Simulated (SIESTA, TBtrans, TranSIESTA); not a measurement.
# 3 layers of Au in Ir(100), on the host's in-plane sites: electron transport, part 3 of 3

How does 3 layers of Au in Ir(100), on the host's in-plane sites carry current as the voltage rises? The current runs along the third cell vector; the first and last atoms are layers of the leads.

SIESTA 5.4.2, TranSIESTA 5.4.2 and TBtrans 5.4.2; LDA, numerical atomic orbitals (DZP), PseudoDojo norm-conserving files converted to PSML; Green functions with half-infinite leads (the session's first sound run).

So far, transmission at the Fermi level: step 4 (T(E) at 0 V) 0.528. Also open channels of the lead: step 4 2.05.

### 6. Transmission and current under bias, bias 0.1 V

This step: LDA, numerical atomic orbitals (DZP), PseudoDojo norm-conserving files converted to PSML; open system by non-equilibrium Green functions (TBtrans 5.4.2).

The transmission is formed anew from the Hamiltonian under bias, and the current is its integral weighted by the difference of the leads' Fermi functions.

Contents of TBT.fdf:

```
TS.Voltage 0.1 eV
%block TBT.k
  18 0 0 0.0
  0 18 0 0.0
  0 0 1 0.0
%endblock TBT.k
%block TBT.Contour.line
  from -1.02 eV to 1.02 eV
  delta 0.04 eV
  method mid-rule
%endblock TBT.Contour.line
TBT.T.Bulk true
TBT.DOS.Gf true
TBT.T.Eig 0
TBT.Elecs.Eta 0.0001 eV
%include DEV.fdf
```

Started as:

```
$ OMP_NUM_THREADS=1 mpirun -n 4 tbtrans TBT.fdf > main.tbt0.1.out
```

Log:

```text
[set-up: chosen lines alone; mixer, timer, moment and ruler lines and repeats of a warning are left out throughout]
                           *  WELCOME TO TBtrans  *
reinit: Reading from file TBT.fdf
reinit: System Label: DEV
tbt: Number of transport k-points = 164
tbt: Electronic temperature (reference)             =  300.0000 K
tbt: Voltage                                        =    0.1000 Volts
tbt:           >> Electrodes <<
tbt: >> Left
tbt:   Chemical shift                               =    0.050000 eV
tbt:   Electronic temperature                       =  300.000000 K
tbt:   Electrode self-energy imaginary Eta          =  0.1000E-03 eV
tbt: >> Right
tbt:   Chemical shift                               =   -0.050000 eV
tbt:   Electronic temperature                       =  300.000000 K
tbt:   Electrode self-energy imaginary Eta          =  0.1000E-03 eV
ts:              >> TBtrans contour <<
 Left principal cell is perfect!
 Right principal cell is perfect!
Region (8): [A]-device
  [ 5 -- 12 ]
  [ 1 -- 4 ]
  [ 5 -- 7 ]
  [ 13 -- 16 ]
  [ 9 -- 12 ]
Region (3): [TRI] device region
tbt: [memory] sum of electrode and sparse: 8.659 MB
tbt: Estimated file size of DEV.TBT.nc: 9.804 MB
[...]
Currents (ensure entire Fermi function window):
Left -> Right, V [V] / I [A]: 0.100000     V / 0.186505E-05 A
Left -> Right, V [V] / P [W]: 0.100000     V / -.905956E-07 W
```

Elapsed: 66 s, on 4 MPI ranks of Intel Xeon 6975P-C (Granite Rapids), shared host; peak memory 0.22 GiB.

This step gave:

```
transmission at the Fermi level : 0.4833
current                         : 3.73e-6 A, both spins
```

One spin; bias 0.1 V. The transmission by energy, zero at the mean Fermi level:

```tsv
energy (eV)	transmission
-1.000	0.356
-0.800	0.442
-0.680	0.468
-0.600	0.401
-0.400	0.373
-0.200	0.449
0.000	0.483
0.200	0.537
0.400	0.607
0.440	0.630
0.600	0.592
0.720	0.642
0.800	0.628
1.000	0.638
```

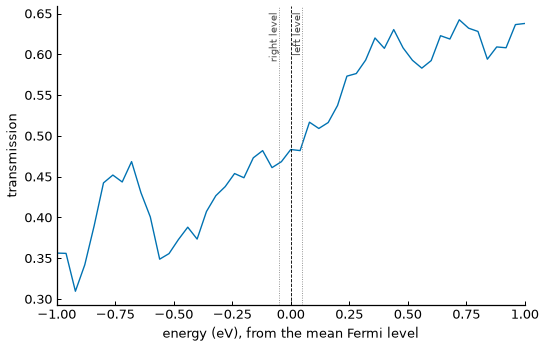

Transmission, plotted against energy.

The current is 3.73 μA for both spins, so I/V is 0.481 G0. TBtrans prints one spin, half of that. By hand: Landauer's sum over the window from -0.05 to 0.05 eV: T at five even points is 0.467, 0.474, 0.483, 0.482, 0.491, Simpson's rule gives a mean of 0.479, and I ≈ 77.48 µS × 0.479 × 0.1 V = 3.71 μA, with sharp Fermi edges.

### 7. The open system under bias, bias 0.2 V

This step: LDA, numerical atomic orbitals (DZP), PseudoDojo norm-conserving files converted to PSML; open system by non-equilibrium Green functions (TranSIESTA 5.4.2).

The bias moves on to 0.2 V from the last converged density.

Contents of DEV.fdf:

```
SystemLabel DEV
NumberOfAtoms 16
NumberOfSpecies 2
%block ChemicalSpeciesLabel
  1 77 Ir
  2 79 Au
%endblock ChemicalSpeciesLabel
LatticeConstant 1.0 Ang
%block LatticeVectors
  2.736503 0.000000 0.000000
  0.000000 2.736503 0.000000
  0.000000 0.000000 32.417355
%endblock LatticeVectors
AtomicCoordinatesFormat Ang
%block AtomicCoordinatesAndAtomicSpecies
  0.000000 0.000000 0.967500 1
  1.368252 1.368252 2.902500 1
  0.000000 0.000000 4.837500 1
  1.368252 1.368252 6.772500 1
  0.000000 0.000000 8.707500 1
  1.368252 1.368252 10.642500 1
  0.000000 0.000000 12.820393 2
  1.368252 1.368252 15.241178 2
  0.000000 0.000000 17.661963 2
  1.368252 1.368252 19.839855 1
  0.000000 0.000000 21.774855 1
  1.368252 1.368252 23.709855 1
  0.000000 0.000000 25.644855 1
  1.368252 1.368252 27.579855 1
  0.000000 0.000000 29.514855 1
  1.368252 1.368252 31.449855 1
%endblock AtomicCoordinatesAndAtomicSpecies
XC.Functional LDA
XC.Authors PW92
PAO.BasisSize DZP
PAO.EnergyShift 0.01 Ry
PAO.SplitNorm 0.15
Mesh.Cutoff 300 Ry
ElectronicTemperature 300 K
Spin non-polarized
MaxSCFIterations 120
SCF.MustConverge true
SCF.DM.Tolerance 0.002
SCF.H.Tolerance 0.03 eV
TS.SCF.DM.Tolerance 0.0001
TS.SCF.H.Tolerance 3.675e-04 Ry
SCF.Mixer.Method Pulay
SCF.Mixer.Weight 0.05
SCF.Mixer.History 4
WriteMullikenPop 1
%block kgrid.MonkhorstPack
  10 0 0 0.0
  0 10 0 0.0
  0 0 2 0.0
%endblock kgrid.MonkhorstPack
%block TS.Elecs
  Left
  Right
%endblock TS.Elecs
%block TS.Elec.Left
  HS ELEC.TSHS
  DM-init bulk
  chemical-potential Left
  semi-inf-direction -A3
  electrode-position 1
  bulk true
  Eta 0.0001 eV
  Out-of-core true
  tbt.Out-of-core false
%endblock TS.Elec.Left
%block TS.Elec.Right
  HS ELEC.TSHS
  DM-init bulk
  chemical-potential Right
  semi-inf-direction +A3
  electrode-position end -1
  bulk true
  Eta 0.0001 eV
  Out-of-core true
  tbt.Out-of-core false
%endblock TS.Elec.Right
%block TS.ChemPots
  Left
  Right
%endblock TS.ChemPots
%block TS.ChemPot.Left
  mu V/2
  contour.eq
    begin
      C-Left
      T-Left
    end
%endblock TS.ChemPot.Left
%block TS.Contour.C-Left
  part circle
  from -130.0 eV + V/2 to -10 kT + V/2
  points 40
  method g-legendre
%endblock TS.Contour.C-Left
%block TS.Contour.T-Left
  part tail
  from prev to inf
  points 10
  method g-fermi
%endblock TS.Contour.T-Left
%block TS.ChemPot.Right
  mu -V/2
  contour.eq
    begin
      C-Right
      T-Right
    end
%endblock TS.ChemPot.Right
%block TS.Contour.C-Right
  part circle
  from -130.0 eV - V/2 to -10 kT - V/2
  points 40
  method g-legendre
%endblock TS.Contour.C-Right
%block TS.Contour.T-Right
  part tail
  from prev to inf
  points 10
  method g-fermi
%endblock TS.Contour.T-Right
TS.Elecs.Neglect.Principal true
TS.Contours.Eq.Pole 2.5 eV
%block TS.Contours.nEq
  neq
%endblock TS.Contours.nEq
%block TS.Contour.nEq.neq
  part line
  from -|V|/2 - 5 kT to |V|/2 + 5 kT
  delta 0.02 eV
  method mid-rule
%endblock TS.Contour.nEq.neq
Diag.ParallelOverK true
SaveElectrostaticPotential true
DM.UseSaveDM true
SolutionMethod transiesta
TS.Voltage 0.2 eV
TS.SCF.dQ.Converge false
TS.Contours.nEq.Eta 0.005 eV
```

Started as:

```
$ OMP_NUM_THREADS=1 mpirun -n 4 siesta DEV.fdf > main.scf0.2.out
```

Log:

```text
[...]
initatomlists: Number of atoms, orbitals, and projectors:     16   304   491
siesta: k-grid: Number of k-points = 116
ts: Voltage                                         =    0.2000 Volts
Attempting to read DM, EDM from TSDE file... Succeeded...
InitMesh: MESH = 30 x 30 x 360 = 324000
[...]
iscf     Eharris(eV)        E_KS(eV)     FreeEng(eV)     dDmax    Ef(eV) dHmax(eV)
[...]
ts-scf:   35   -60938.549826   -60938.548635   -60938.548635  0.000019 -1.895135  0.010380
ts-q:   141.195    67.200     0.811    67.200     0.795  0.832E-03
[...]
ts-scf:   37   -60938.545577   -60938.546786   -60938.546786  0.000064 -1.895135  0.024439
ts-q:   141.195    67.200     0.812    67.200     0.795  0.958E-03
ts-scf:   38   -60938.551938   -60938.549381   -60938.549381  0.000089 -1.895135  0.003230
[...]
SCF Convergence by DM+H criterion
max |DM_out - DM_in|         :     0.0000892025
max |H_out - H_in|      (eV) :     0.0032303261
     Q(TS) - Q(dev)          :     0.0009579887
SCF cycle converged after 38 iterations
Total charge                  [Q]  :    278.00096
Excess charge                [dQ]  :  9.57989E-04
siesta:         Total =  -52691.912125
siesta:         Fermi =      -1.895135
Job completed
```

Run time: 5.7 min. Hardware: 4 MPI ranks; peak memory 0.87 GiB.

Electrostatic, planar mean. The potential energy less that at 0 V, bias 0.2 V by z:

```tsv
z (Å)	potential energy less that at 0 V, bias 0.2 V (eV)
0.0	0.100
2.5	0.102
5.0	0.104
7.5	0.106
10.0	0.0629
12.5	0.0221
15.0	-0.0260
17.5	-0.0407
20.0	-0.0640
22.5	-0.0694
25.0	-0.106
27.5	-0.102
30.0	-0.102
```

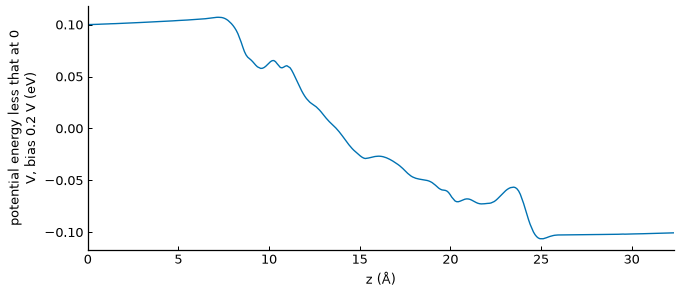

Potential energy less that at 0 V, bias 0.2 V, plotted against z.

The open region is not held to a fixed charge; it ends 9.6e-4 electron over neutrality, which is small. Between means over 1.5 Å inside either lead (below z = 10.6 and above 21.8 Å) the potential energy changes by 64.2 % of the bias.

### 8. Transmission and current under bias, bias 0.2 V

This step: LDA, numerical atomic orbitals (DZP), PseudoDojo norm-conserving files converted to PSML; open system by non-equilibrium Green functions (TBtrans 5.4.2).

Changes to TBT.fdf since step 6:

```diff
@@ -1,2 +1,2 @@
-TS.Voltage 0.1 eV
+TS.Voltage 0.2 eV
 %block TBT.k
```

Started as:

```
$ OMP_NUM_THREADS=1 mpirun -n 4 tbtrans TBT.fdf > main.tbt0.2.out
```

Log:

```text
[set-up: chosen lines alone; mixer, timer, moment and ruler lines and repeats of a warning are left out throughout]
                           *  WELCOME TO TBtrans  *
reinit: Reading from file TBT.fdf
reinit: System Label: DEV
tbt: Number of transport k-points = 164
tbt: Electronic temperature (reference)             =  300.0000 K
tbt: Voltage                                        =    0.2000 Volts
tbt:           >> Electrodes <<
tbt: >> Left
tbt:   Chemical shift                               =    0.100000 eV
[...]
tbt:   Chemical shift                               =   -0.100000 eV
tbt:   Electronic temperature                       =  300.000000 K
tbt:   Electrode self-energy imaginary Eta          =  0.1000E-03 eV
ts:              >> TBtrans contour <<
 Left principal cell is perfect!
 Right principal cell is perfect!
Region (8): [A]-device
  [ 5 -- 12 ]
  [ 1 -- 4 ]
  [ 5 -- 7 ]
  [ 13 -- 16 ]
  [ 9 -- 12 ]
Region (3): [TRI] device region
tbt: [memory] sum of electrode and sparse: 8.659 MB
tbt: Estimated file size of DEV.TBT.nc: 9.804 MB
[...]
Currents (ensure entire Fermi function window):
Left -> Right, V [V] / I [A]: 0.200000     V / 0.359339E-05 A
Left -> Right, V [V] / P [W]: 0.200000     V / -.349426E-06 W
```

Elapsed: 67 s, on 4 MPI ranks; peak memory 0.22 GiB.

One spin; bias 0.2 V. The transmission by energy, zero at the mean Fermi level:

```tsv
energy (eV)	transmission
-1.000	0.347
-0.960	0.358
-0.840	0.356
-0.680	0.436
-0.520	0.344
-0.400	0.360
-0.240	0.421
-0.080	0.447
0.000	0.459
0.080	0.474
0.240	0.518
0.400	0.619
0.480	0.620
0.520	0.591
0.560	0.625
0.680	0.602
0.840	0.603
1.000	0.637
```

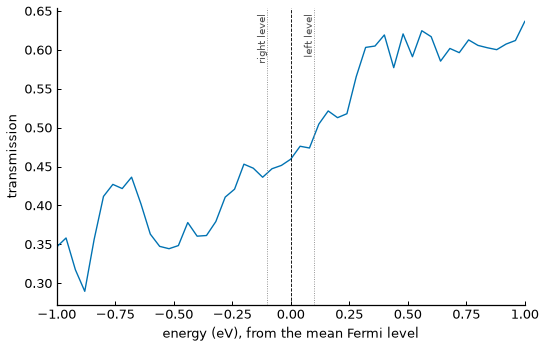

Transmission, plotted against energy.

The current is 7.19 μA for both spins, so I/V is 0.464 G0. TBtrans prints one spin, half of that.

### 9. Self-consistent junction under bias, bias 0.3 V

This step: LDA, numerical atomic orbitals (DZP), PseudoDojo norm-conserving files converted to PSML; open system by non-equilibrium Green functions (TranSIESTA 5.4.2).

The bias moves on to 0.3 V from the last converged density.

Changes to DEV.fdf since step 7:

```diff
@@ -140,3 +140,3 @@
 SolutionMethod transiesta
-TS.Voltage 0.2 eV
+TS.Voltage 0.3 eV
 TS.SCF.dQ.Converge false
```

Started as:

```
$ OMP_NUM_THREADS=1 mpirun -n 4 siesta DEV.fdf > main.scf0.3.out
```

Log:

```text
[...]
initatomlists: Number of atoms, orbitals, and projectors:     16   304   491
siesta: k-grid: Number of k-points = 116
ts: Voltage                                         =    0.3000 Volts
Attempting to read DM, EDM from TSDE file... Succeeded...
InitMesh: MESH = 30 x 30 x 360 = 324000
[...]
iscf     Eharris(eV)        E_KS(eV)     FreeEng(eV)     dDmax    Ef(eV) dHmax(eV)
[...]
ts-scf:   22   -60938.569481   -60938.567426   -60938.567426  0.000108 -1.895135  0.007710
ts-q:   141.194    67.200     0.813    67.200     0.794  0.743E-03
[...]
ts-scf:   24   -60938.567040   -60938.565851   -60938.565851  0.000388 -1.895135  0.003758
ts-q:   141.194    67.200     0.813    67.200     0.794  0.843E-03
ts-scf:   25   -60938.566408   -60938.566152   -60938.566152  0.000047 -1.895135  0.003348
[...]
SCF Convergence by DM+H criterion
max |DM_out - DM_in|         :     0.0000472719
max |H_out - H_in|      (eV) :     0.0033477312
     Q(TS) - Q(dev)          :     0.0008434422
SCF cycle converged after 25 iterations
Total charge                  [Q]  :    278.00084
Excess charge                [dQ]  :  8.43442E-04
siesta:         Total =  -52691.928896
siesta:         Fermi =      -1.895135
Job completed
```

Elapsed: 4.3 min, on 4 MPI ranks; peak memory 0.87 GiB.

Electrostatic, planar mean. The potential energy less that at 0 V, bias 0.3 V by z:

```tsv
z (Å)	potential energy less that at 0 V, bias 0.3 V (eV)
0	0.150
2	0.151
4	0.153
6	0.154
8	0.144
10	0.0939
12	0.0406
14	-0.0173
16	-0.0540
18	-0.0841
20	-0.105
22	-0.114
24	-0.116
26	-0.156
28	-0.154
30	-0.153
32	-0.151
```

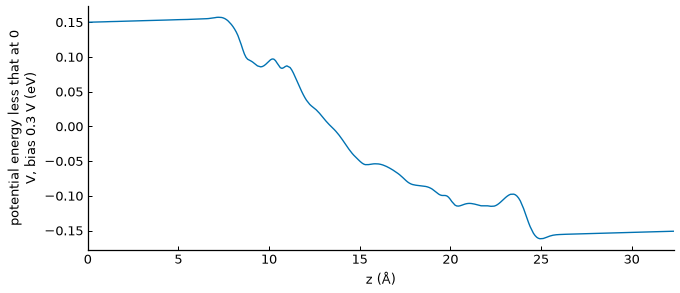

Potential energy less that at 0 V, bias 0.3 V against z.

The open region is not held to a fixed charge; it ends 8.4e-4 electron over neutrality, which is small. Between means over 1.5 Å inside either lead (below z = 10.6 and above 21.8 Å) the potential energy changes by 66.8 % of the bias.

### 10. The series together

Results by setting:

```tsv
bias (V)	excess charge of the open region (e)
0.1	7.81e-4
0.2	9.58e-4
0.3	8.43e-4
```

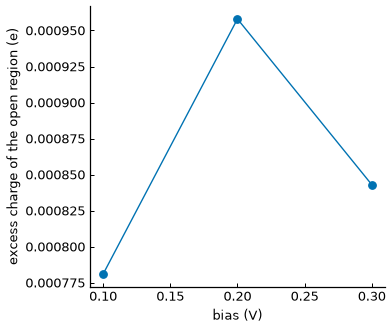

The series as plots.

The runs together. Potential energy less that at 0 V against z:

```tsv
z (Å)	0.1 (eV)	0.2 (eV)	0.3 (eV)
0	0.0500	0.100	0.150
2	0.0494	0.101	0.151
4	0.0487	0.103	0.153
6	0.0477	0.105	0.154
8	0.0452	0.0995	0.144
10	0.0307	0.0629	0.0939
12	0.0188	0.0304	0.0406
14	0.00279	-0.00613	-0.0173
16	-0.00587	-0.0268	-0.0540
18	-0.0206	-0.0473	-0.0841
20	-0.0309	-0.0640	-0.105
22	-0.0350	-0.0723	-0.114
24	-0.0348	-0.0702	-0.116
26	-0.0498	-0.103	-0.156
28	-0.0496	-0.102	-0.154
30	-0.0498	-0.102	-0.153
32	-0.0502	-0.101	-0.151
```

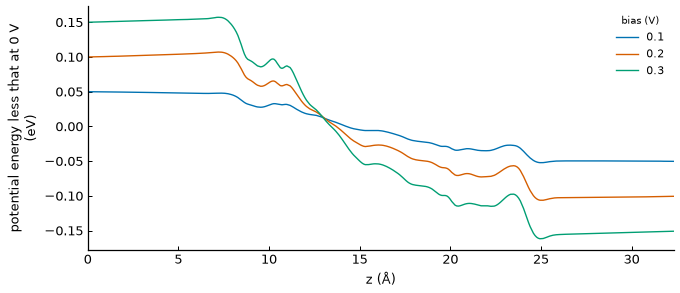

Potential energy less that at 0 V, plotted against z.

### 11. Transmission and current under bias, bias 0.3 V

This step: LDA, numerical atomic orbitals (DZP), PseudoDojo norm-conserving files converted to PSML; open system by non-equilibrium Green functions (TBtrans 5.4.2).

Changes to TBT.fdf since step 8:

```diff
@@ -1,2 +1,2 @@
-TS.Voltage 0.2 eV
+TS.Voltage 0.3 eV
 %block TBT.k
```

Started as:

```
$ OMP_NUM_THREADS=1 mpirun -n 4 tbtrans TBT.fdf > main.tbt0.3.out
```

Log:

```text
[set-up: chosen lines alone; mixer, timer, moment and ruler lines and repeats of a warning are left out throughout]
                           *  WELCOME TO TBtrans  *
reinit: Reading from file TBT.fdf
reinit: System Label: DEV
tbt: Number of transport k-points = 164
tbt: Electronic temperature (reference)             =  300.0000 K
tbt: Voltage                                        =    0.3000 Volts
tbt:           >> Electrodes <<
tbt: >> Left
tbt:   Chemical shift                               =    0.150000 eV
[...]
tbt:   Chemical shift                               =   -0.150000 eV
tbt:   Electronic temperature                       =  300.000000 K
tbt:   Electrode self-energy imaginary Eta          =  0.1000E-03 eV
ts:              >> TBtrans contour <<
 Left principal cell is perfect!
 Right principal cell is perfect!
Region (8): [A]-device
  [ 5 -- 12 ]
  [ 1 -- 4 ]
  [ 5 -- 7 ]
  [ 13 -- 16 ]
  [ 9 -- 12 ]
Region (3): [TRI] device region
tbt: [memory] sum of electrode and sparse: 8.659 MB
tbt: Estimated file size of DEV.TBT.nc: 9.804 MB
[...]
Currents (ensure entire Fermi function window):
Left -> Right, V [V] / I [A]: 0.300000     V / 0.529153E-05 A
Left -> Right, V [V] / P [W]: 0.300000     V / -.770045E-06 W
```

Run time: 65 s. Hardware: 4 MPI ranks; peak memory 0.22 GiB.

One spin; bias 0.3 V. The transmission by energy, zero at the mean Fermi level:

```tsv
energy (eV)	transmission
-1.000	0.366
-0.880	0.323
-0.760	0.375
-0.720	0.397
-0.640	0.355
-0.520	0.367
-0.400	0.358
-0.280	0.354
-0.160	0.419
-0.040	0.448
0.000	0.461
0.040	0.460
0.160	0.493
0.280	0.535
0.360	0.607
0.400	0.580
0.520	0.635
0.640	0.606
0.760	0.556
0.880	0.604
1.000	0.613
```

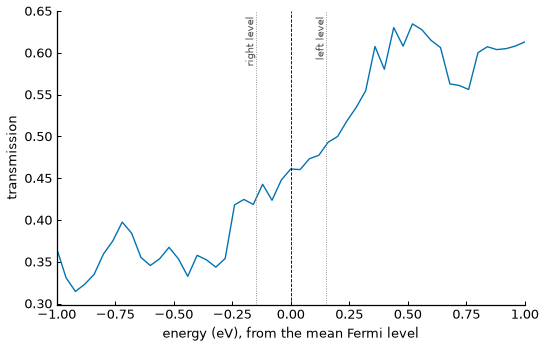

Transmission against energy.

The current is 10.6 μA for both spins, so I/V is 0.455 G0. TBtrans prints one spin, half of that.

### 12. Side by side

Results by setting:

```tsv
bias (V)	current (A, both spins)
0.1	3.73e-6
0.2	7.19e-6
0.3	1.06e-5
```

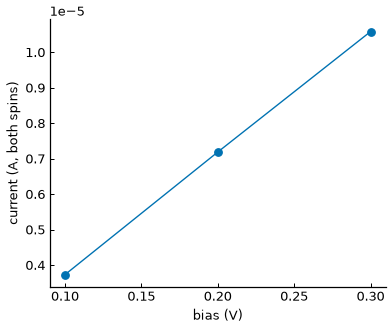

The series as plots.

The runs together. Transmission against energy, zero at the mean Fermi level:

```tsv
energy (eV)	0.1	0.2	0.3
-1.000	0.356	0.347	0.366
-0.800	0.442	0.412	0.359
-0.720	0.443	0.422	0.397
-0.680	0.468	0.436	0.384
-0.600	0.401	0.363	0.345
-0.400	0.373	0.360	0.358
-0.200	0.449	0.453	0.425
0.000	0.483	0.459	0.461
0.200	0.537	0.513	0.500
0.400	0.607	0.619	0.580
0.440	0.630	0.577	0.630
0.520	0.593	0.591	0.635
0.600	0.592	0.617	0.615
0.720	0.642	0.596	0.561
0.800	0.628	0.606	0.600
1.000	0.638	0.637	0.613
```

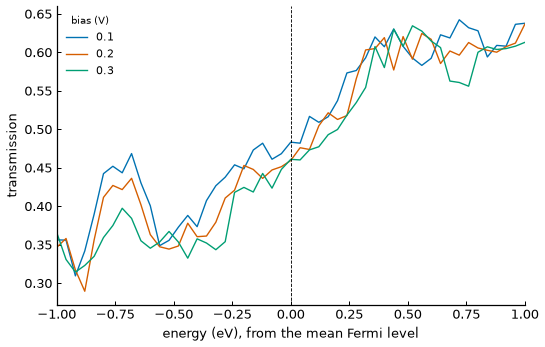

Transmission against energy.

### 13. The I-V curve

This step: LDA, numerical atomic orbitals (DZP), PseudoDojo norm-conserving files converted to PSML; open system by non-equilibrium Green functions (SIESTA post-processed).

The currents of all voltages are gathered, beside the estimate that a fixed zero-bias T(E) would give.

The current through one cell, both spins by bias:

```tsv
bias (V)	self-consistent (μA)	from the zero-bias transmission (μA)
0.000	0	0
0.100	3.73	3.97
0.200	7.19	7.90
0.300	10.6	11.9
```

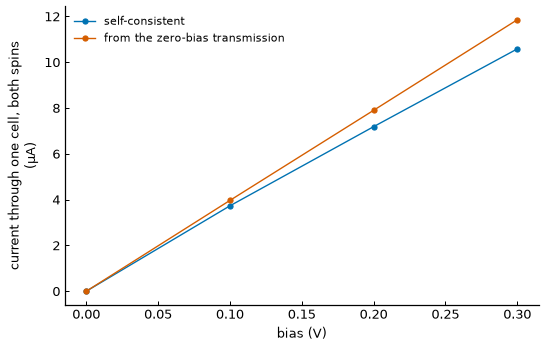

Current through one cell, both spins, plotted against bias.

### 14. What came out

```
conductance, first run      : 0.513 G₀
current at 0.3 V, first run : 10.6 μA
```

**Reading.** The junction conducts 0.513 G0 at zero bias and carries 10.6 μA at 0.3 V. The junction passes 25 % of what the lead's channels allow. At 0.3 V the self-consistent current is 0.89 times what the zero-bias transmission gives. At 0.3 V, 67 % of the bias drops between the leads' faces. The geometry stands as built, unrelaxed; at zero bias the first case bears forces up to 0.69 eV/Å on atoms away from the electrode layers. The transverse mesh and the energy step were not refined, so the conductance is not shown to be converged. TranSIESTA warns that the electrodes have fewer than the 20 k-points along the current that it recommends. The film keeps the host's in-plane lattice and layer stacking, a strained phase that need not be stable. Spin-orbit coupling is left out.

[Logs are printed without paths, hosts, clocks, repeated set-up lines and the standing remarks that a program may print on its own settings, such as how far it seeks lower states.]

[Hosts, paths, dates, database ids (printed as entryN), source tags and the programs' standing remarks are cut or masked in the printed files.]

[The hand estimate by Mott's formula is printed only where it lies within 25 % of the full integral.]
